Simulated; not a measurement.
# AsK: rigid scan of one bond length in Python

How does the energy of AsK change as one bond is stretched? A script is to give a rigid scan of one bond length; the system is AsK.

Computed with the Python package of the program. Level of theory: PBE0/def2-SVP.

### 1 Starting point

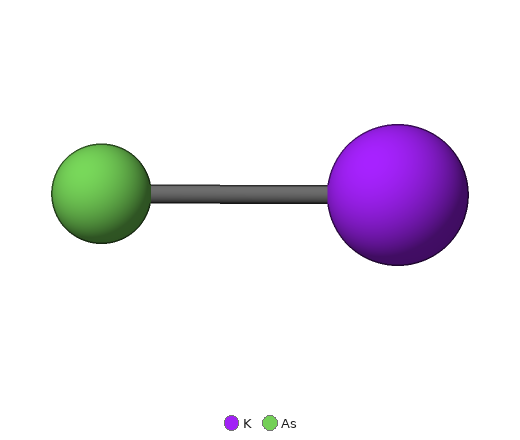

The starting structure, viewed from a chosen angle; potassium purple, arsenic green.

The script holds or builds the structure itself.

### 2 Script

Input file ask.py:

```python
"""Potential curve of AsK along one bond."""

import dft as az
from ase.data import atomic_masses, atomic_numbers
import matplotlib.pyplot as plt
import numpy as np

BASIS_SET = "def2-SVP"
XC = "pbe0"

GEOMETRY = """
K     0.00000    0.00000    0.00000
As    0.00000    0.00000    3.12000
"""

system = az.Crystal.molecule()
for line in GEOMETRY.strip().splitlines():
    symbol, *xyz = line.split()
    system = system.atom(symbol, [float(v) for v in xyz])

symbols = [site.symbol for site in system.cartesian_sites]
start = np.array([site.position_ang for site in system.cartesian_sites])
axis = (start[1] - start[0]) / np.linalg.norm(start[1] - start[0])
moving = [1]
lengths, energies = [2.746, 2.87, 2.995, 3.12, 3.245, 3.37, 3.494, 3.682], []
for length in lengths:
    xyz = start.copy()
    xyz[moving] += (length - np.linalg.norm(start[1] - start[0])) * axis
    point = az.Crystal.molecule()
    for symbol, place in zip(symbols, xyz):
        point = point.atom(symbol, place.tolist())
    base = point.calculation()
    base = base.basis(gaussian=BASIS_SET)
    base = base.functional(XC)
    base = base.spin("collinear", total=2)
    report = base.run(threads=1, pin="off").report
    energies.append(report["free_energy_ev"])
    print(f"r = {length:6.3f} A  E = {energies[-1]:.5f} eV  <S^2> = {abs(report['mean_field']['state']['spin_squared']):.3f}")

# quartic fit about the minimum
fit = np.polynomial.Polynomial.fit(lengths, np.array(energies) - min(energies), 4).convert()
roots = [r.real for r in fit.deriv().roots() if abs(r.imag) < 1e-9 and fit.deriv(2)(r.real) > 0]
r_e = min(roots, key=lambda r: abs(r - lengths[int(np.argmin(energies))]))
print(f"minimum of the fit at {r_e:.4f} A, force constant {fit.deriv(2)(r_e):.2f} eV/A^2")
m1, m2 = (atomic_masses[atomic_numbers[s]] for s in symbols)
mu = m1 * m2 / (m1 + m2)
print(f"harmonic wavenumber {521.4709 * np.sqrt(fit.deriv(2)(r_e) / mu):.0f} 1/cm, rotational constant {16.857629 / (mu * r_e ** 2):.4f} 1/cm")
plt.figure(figsize=(4.5, 3))
plt.plot(lengths, np.array(energies) - min(energies), "o-")
plt.xlabel("bond length (A)")
plt.ylabel("E - E(min) (eV)")
plt.tight_layout()
plt.savefig("scan.png", dpi=100)
```

### 3 What the engine is handed

The package turns the script's settings into the engine's input (first run):

```yaml
crystal:
  periodic: [false, false, false]
  atoms:
    - { symbol: K, position_ang: [0.0, 0.0, 0.0] }
    - { symbol: As, position_ang: [0.0, 0.0, 2.746] }
basis:
  gaussian:
    orbitals: def2-SVP
hamiltonian:
  xc: pbe0
magnetization:
  spin_polarized: true
  initial_magnetization: 2.0
```

### 4 The run

On the command line:

```bash
$ python ask.py
```

What it wrote:

```text
r =  2.746 A  E = -77143.10512 eV  <S^2> = 2.020
r =  2.870 A  E = -77143.28924 eV  <S^2> = 2.023
r =  2.995 A  E = -77143.38415 eV  <S^2> = 2.028
r =  3.120 A  E = -77143.41671 eV  <S^2> = 2.035
r =  3.245 A  E = -77143.40707 eV  <S^2> = 2.046
r =  3.370 A  E = -77143.36908 eV  <S^2> = 2.062
r =  3.494 A  E = -77143.31296 eV  <S^2> = 2.084
r =  3.682 A  E = -77143.20785 eV  <S^2> = 2.135
minimum of the fit at 3.1446 A, force constant 2.51 eV/A^2
harmonic wavenumber 163 1/cm, rotational constant 0.0664 1/cm
```

Run time: 37 s. Hardware: 1 thread of Arm Neoverse V1, shared host; peak memory 0.28 GiB.

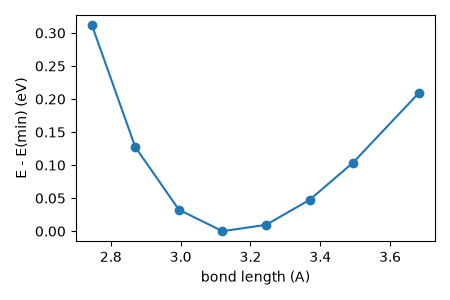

The script's own figure, scan.png.

### 5 Inputs of later runs

The engine's inputs for some of the other runs:

Run 3, against run 1:

```diff
@@ -5 +5 @@
-    - { symbol: As, position_ang: [0.0, 0.0, 2.746] }
+    - { symbol: As, position_ang: [0.0, 0.0, 2.995] }
```

Run 4, against run 1:

```diff
@@ -5 +5 @@
-    - { symbol: As, position_ang: [0.0, 0.0, 2.746] }
+    - { symbol: As, position_ang: [0.0, 0.0, 3.12] }
```

Run 8, against run 1:

```diff
@@ -5 +5 @@
-    - { symbol: As, position_ang: [0.0, 0.0, 2.746] }
+    - { symbol: As, position_ang: [0.0, 0.0, 3.682] }
```

### 6 What each run gave

From the records of these 8 runs:

```tsv
run	distance (Å)	energy from run 4 (eV)	<S²>	SCF cycles	CPU time (s)
1	2.75	0.3116	2.02	34	8.4
2	2.87	0.1275	2.02	32	4.9
3	3.00	0.0326	2.03	27	4
4	3.12	0.0000	2.03	29	3.7
5	3.25	0.0096	2.05	29	3.7
6	3.37	0.0476	2.06	29	3.7
7	3.49	0.1037	2.08	31	3.7
8	3.68	0.2089	2.13	28	3.5
```

### 7 Summary of results

```
                        quantity     value
bond length at the fit's minimum  3.1446 Å
                   runs compared         8
                 range of energy  0.312 eV
      lowest point, distance (Å)      3.12
```

**Reading.** The lowest point is at 3.120 Å. At the shortest distance (2.75 Å) the energy is 0.31 eV higher, at the longest (3.68 Å) 0.21 eV. What to keep in mind:
- The basis set is modest, and single-reference methods fail as a bond breaks.
- The species is open-shell (spin multiplicity 3).
- The spin state was assumed, and another may lie lower.
